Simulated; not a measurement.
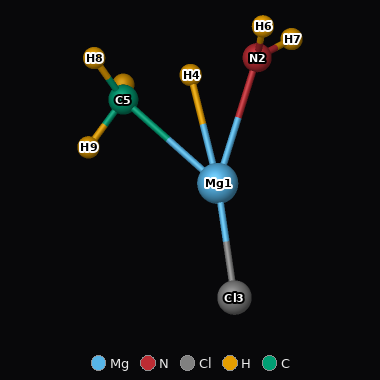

The system is the reacting system CH₆ClMgN (fragments ClH₂MgN + CH₄ where the first distance is long, CH₆ClMgN where the second is long); the picture shows the reference structure. 
- Coordinates scanned: (1) distance Mg1–C5 (bond that forms); (2) distance H4–C5 (bond that breaks).
- Relaxed at each point: all other coordinates.
- Grid: 7 × 7 points.
- Points are written as (first, second).
- Energies are in kJ/mol, from a guessed transition structure relaxed with its forming and breaking bonds held.
- Energies and slopes of some neighbouring points disagree (a jump in structure or state, or too coarse a mesh). The reference is spin-restricted, so regions where a bond is pulled apart into radicals lie too high.
- All numbers below come from an electronic-structure code, RKS r2SCAN-D4/def2-SVP.

Its coordinates:

```xyz
10

Mg   -1.0260   -0.1545   -1.2116
N     1.3546   -0.5645   -0.6778
Cl   -2.7684   -0.1583   -2.5697
H     0.5412   -0.0520    0.2634
C    -0.3959    0.4846    1.1499
H     1.7348   -1.5003   -0.5253
H     2.1146    0.0222   -1.0266
H    -0.1232   -0.1873    1.9807
H    -1.4903    0.6402    1.2703
H     0.0586    1.4699    1.3466
```

Range: distance Mg1–C5 (bond that forms) from 1.953 to 3.153 Å; distance H4–C5 (bond that breaks) from 0.963 to 2.763 Å.

> What landscape does the calculation give?

The lowest grid point is at (2.081 Å, 2.763 Å), −169 kJ/mol from a guessed transition structure relaxed with its forming and breaking bonds held. It lies at the edge of the scanned range, so the true minimum may lie outside. Some other grid points that lie below all their computed neighbours, which need not make them true minima: (2.676 Å, 1.155 Å) (16 kJ/mol higher). The highest grid point, (3.153 Å, 1.720 Å), lies 174 kJ/mol above the lowest.

```tsv
second ↓, first →	1.953	2.081	2.257	2.458	2.676	2.908	3.153
2.763	−157	−169	−161	−132	−93	−49	−6
2.396	−147	−160	−153	−126	−87	−45	−4
2.047	−129	−144	−138	−113	−77	−38	0
1.720	−94	−112	−110	−89	−58	−25	5
1.419	−39	−62	−72	−73	−71	−69	−66
1.155	−80	−116	−141	−151	−153	−152	−149
0.963	−44	−79	−104	−115	−117	−116	−113
```

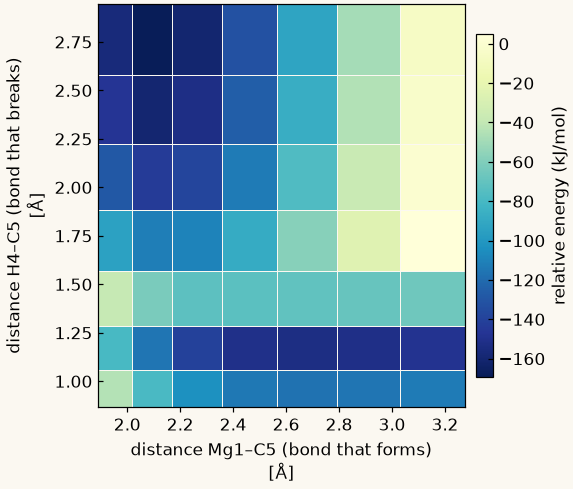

The picture shows one coloured cell a grid point.

Each point was launched as `dft run input.yaml --threads 1 --pin off --max-ram 2560MiB --backend cpu --events-out ev --progress --plain --runs-dir out`. The whole map (49 points run) took 30 min on 1 thread of Intel(R) Xeon(R) Platinum 8259CL CPU @ 2.50GHz (Skylake/Cascade Lake) (shared host).
